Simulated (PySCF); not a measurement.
NMR shielding calculation of C$_{4}$H$_{8}$AlBF$_{2}$

C$_{4}$H$_{8}$AlBF$_{2}$, computed with GIAO BP86/pcSseg-0 NMR shielding, non-relativistic, gas phase (PySCF 2.14.0).

The geometry comes from this level: GFN2-xTB. Figures and captions count atoms from 1; the log counts them from 0 in places.

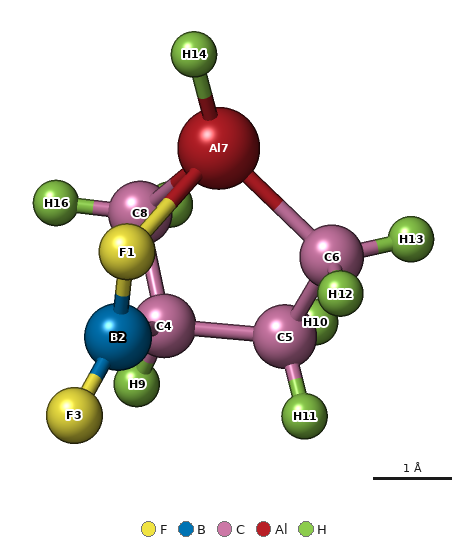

**Figure 1.** The structure (ball-and-stick view, seen at a tilt; atoms are numbered from 1 in the order of the input). Sticks mark near contacts. Bond lengths as drawn: Al–C 2.02 Å, Al–F 2.13 Å, Al–H 1.53 Å, B–C 1.56 Å, B–F 1.31 to 1.35 Å, C–C 1.55 to 1.56 Å and C–H 1.09 to 1.10 Å.

## Input
```
{"job": {"kind": "nmr", "xc": "BP86", "basis": "pcSseg-0", "pop": false}, "charge": 0, "multiplicity": 1}
F     -0.167887     0.543221     1.926196
B     -1.217305     0.160258     1.159966
F     -2.257264    -0.217670     1.857842
C     -0.968341     0.197428    -0.378343
C     -0.122830    -1.061266    -0.763938
C      1.197731    -1.135099     0.037998
Al     1.411321     0.812412     0.528426
C     -0.087749     1.453832    -0.661896
H     -1.877750     0.185573    -0.988063
H      0.104845    -0.964442    -1.826995
H     -0.731513    -1.960341    -0.634037
H      1.046381    -1.776687     0.920006
H      1.943313    -1.661720    -0.565915
H      2.300946     1.561718     1.521088
H      0.072147     1.516286    -1.745392
H     -0.653644     2.355443    -0.398354
```

The first line tells a small driver script what to run in PySCF; the rest is the geometry in Å.

Hardware: 1 CPU thread, shared host.

Run as:
```bash
OMP_NUM_THREADS=1 python <driver script> task.json out
```

## What the program printed
```
coarse grid: 14192 points
cycle   1  E = -623.1747447646  dE =  6.543e-01  |g| = 7.364e-01  |ddm| = 4.173e+00
cycle   2  E = -622.9524446736  dE =  2.223e-01  |g| = 1.227e+00  |ddm| = 2.140e+00
cycle   3  E = -623.3022200579  dE = -3.498e-01  |g| = 7.650e-02  |ddm| = 1.408e+00
cycle   4  E = -623.3034807131  dE = -1.261e-03  |g| = 4.819e-02  |ddm| = 1.698e-01
cycle   5  E = -623.3038289951  dE = -3.483e-04  |g| = 1.231e-02  |ddm| = 4.783e-02
cycle   6  E = -623.3038646427  dE = -3.565e-05  |g| = 3.029e-03  |ddm| = 2.167e-02
cycle   7  E = -623.3038672411  dE = -2.598e-06  |g| = 8.339e-04  |ddm| = 4.063e-03
final grid: 134120 points
cycle   8  E = -623.2557383157  dE = -3.627e-05  |g| = 1.585e-02  |ddm| = 4.726e-02
cycle   9  E = -623.2556661605  dE =  7.216e-05  |g| = 2.712e-02  |ddm| = 3.173e-02
cycle  10  E = -623.2557732492  dE = -1.071e-04  |g| = 1.178e-03  |ddm| = 2.113e-02
cycle  11  E = -623.2557736420  dE = -3.928e-07  |g| = 3.571e-04  |ddm| = 1.828e-03
cycle  12  E = -623.2557736500  dE = -7.995e-09  |g| = 4.497e-05  |ddm| = 6.073e-04
cycle  13  E = -623.2557736505  dE = -4.547e-10  |g| = 2.375e-05  |ddm| = 9.533e-05
```

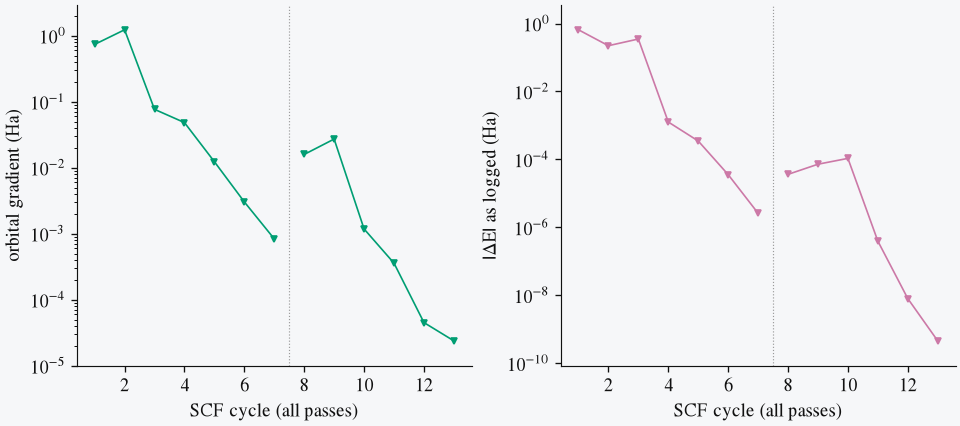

**Figure 2.** Convergence of the self-consistent field: orbital gradient and size of the energy change against the SCF cycle. The dotted line marks the change from a coarse to the final integration grid. The first 7 cycles use a coarse grid, the final grid takes over at cycle 8, and the field converges after 13 cycles in all.

```
converged SCF energy = -623.2557736505

GIAO shielding tensors (ppm)
atom      isotropic    diamagn.    paramagn.     s11        s22        s33       span
  0 F      255.610     475.837    -220.227     65.576    298.042    403.211    337.634
  1 B       69.203     190.911    -121.709     26.530     80.436    100.642     74.112
  2 F      212.554     471.814    -259.260      5.939    248.648    383.075    377.136
  3 C      163.909     255.824     -91.916    155.787    158.219    177.720     21.932
  4 C      157.332     243.722     -86.390    143.205    153.670    175.121     31.916
  5 C      182.507     248.776     -66.270    173.051    183.864    190.605     17.553
  6 Al     303.146     790.860    -487.713    267.842    316.871    324.726     56.884
  7 C      170.687     248.013     -77.327    157.344    160.512    194.203     36.859
  8 H       31.014      32.884      -1.870     26.236     28.411     38.397     12.161
  9 H       31.540      31.757      -0.217     25.857     30.381     38.381     12.523
 10 H       30.891      31.303      -0.413     25.283     29.224     38.166     12.883
 11 H       33.007      30.252       2.755     28.607     30.205     40.208     11.601
 12 H       32.324      30.710       1.614     26.722     29.844     40.406     13.684
 13 H       27.368      28.663      -1.295     23.504     25.565     33.035      9.531
 14 H       32.512      31.117       1.394     27.373     29.769     40.393     13.020
 15 H       32.224      31.203       1.021     27.264     29.717     39.691     12.427
```

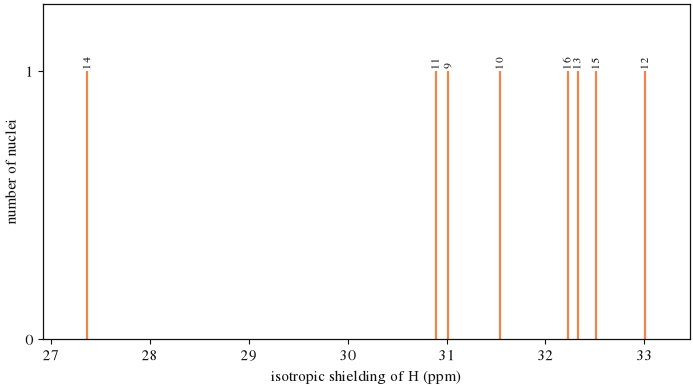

**Figure 3.** Isotropic shieldings of the hydrogen nuclei in this fixed geometry, labelled by atom number; shielding grows to the right, so chemical shift grows to the left. The least shielded is H14 (27.4 ppm), the most shielded H12 (33.0 ppm).

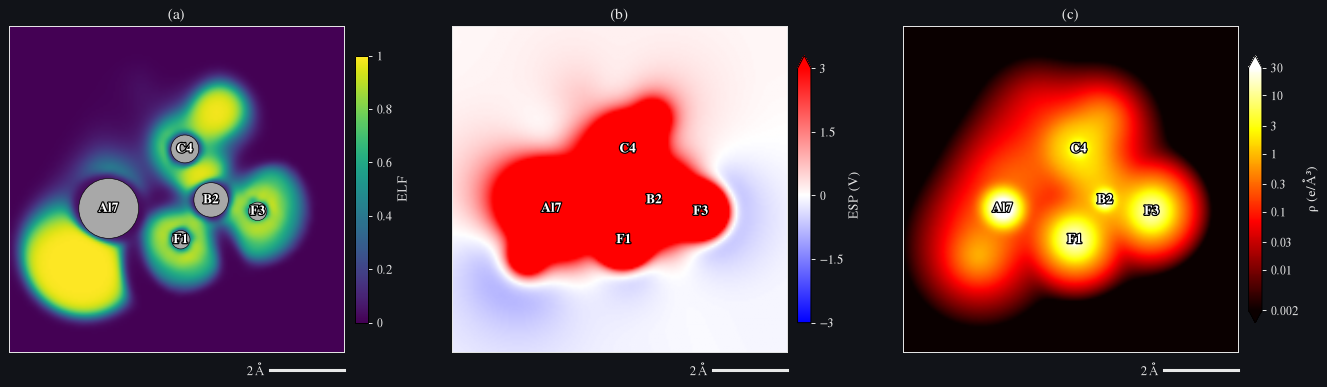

**Figure 4.** (a) ELF; (b) molecular electrostatic potential; (c) total electron density on the plane of atoms B2, F1 and Al7. Grey discs, where drawn, cover atomic cores. The section cuts through F, B, C and Al sites. B–F (1.31 Å): ρ at the midpoint is about 1.9 e/Å³; the ELF peaks at about 0.85 between the atoms (a polar covalent bond). C–B (1.56 Å): ρ is about 1.4 e/Å³ halfway, with its minimum of 1.3 e/Å³ about 1.0 Å from C; the ELF peaks at about 0.95 between the atoms (localised, shared-pair bonding). B–F (1.35 Å): ρ is about 1.7 e/Å³ halfway; the ELF peaks at about 0.85 between the atoms, which marks a shared but strongly polarised pair.

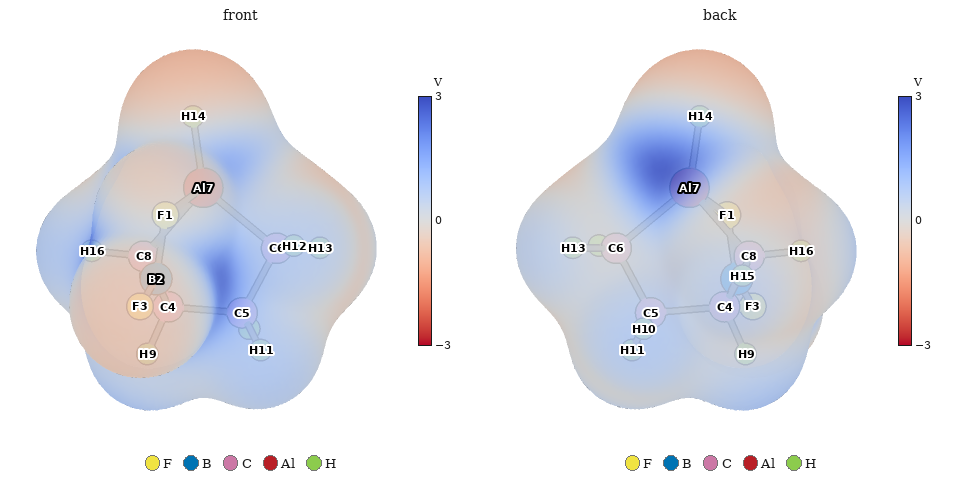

**Figure 5.** The molecular electrostatic potential painted on the density surface at 0.002 e/bohr³, seen face on and from behind; the colour scale runs from red (negative) to blue (positive).

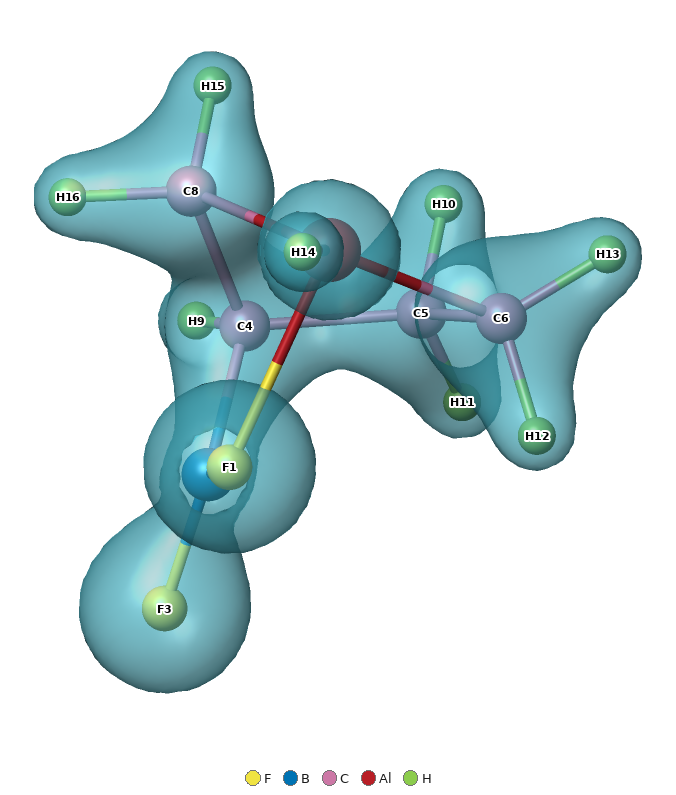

**Figure 6.** Isosurface of the total electron density at 0.8 e/Å³ (cyan), seen from the side. At this value the surface falls into three separate pieces. It is pinched off along the C–Al (2.02 Å) contacts. On the grid the lowest density along these lines, outside the cores, is 1.4 e/Å³ (B–F, 1.31 Å), 1.5 e/Å³ (C–C, 1.55 Å), 1.3 e/Å³ (C–B, 1.56 Å) and 0.48 e/Å³ (C–Al, 2.02 Å).

## Results in brief

- outcome: converged
- total energy: −623.255774 hartree
- HOMO: −6.10 eV
- LUMO: −1.43 eV
- dipole moment: 1.40 D
- isotropic shielding, F: 212.6 to 255.6 ppm
- isotropic shielding, B: 69.2 ppm
- isotropic shielding, C: 157.3 to 182.5 ppm
- isotropic shielding, Al: 303.1 ppm
- isotropic shielding, H: 27.4 to 33.0 ppm
- wall time: 19 s
- peak memory: 0.48 GiB

## Notes

Settings chosen away from the usual ones: BP86/pcSseg-0.

Hardware: one thread of Arm Neoverse V1. The machine was shared with other jobs.
